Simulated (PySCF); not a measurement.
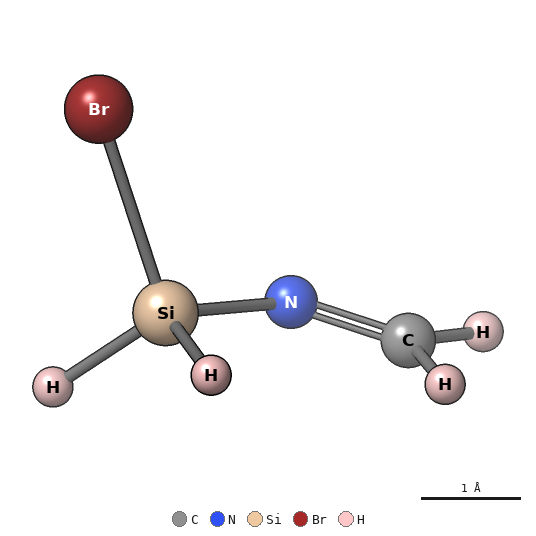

Depth is shown by fading: the farther an atom, the more it takes the colour of the background. Computed geometry: PBE0-D3(BJ)/def2-SVP optimisation. No frequency run is at hand to confirm it as a minimum. Masses are those of the most abundant isotopes; constants are for the rigid equilibrium geometry.

What kind of rotor is it, and what are its rotational constants in cm⁻¹?

An asymmetric top (C1): A = 0.366, B = 0.0524, C = 0.0481 cm⁻¹. Ray's parameter κ is −0.97, close to the prolate limit.

Time and hardware: the PBE0-D3(BJ)/def2-SVP geometry optimisation behind this (8 atoms in its input) took 35 s of wall time on one thread of Intel Xeon 6975P-C, with a peak memory of 0.41 GiB. The host was shared, so the time is rough.
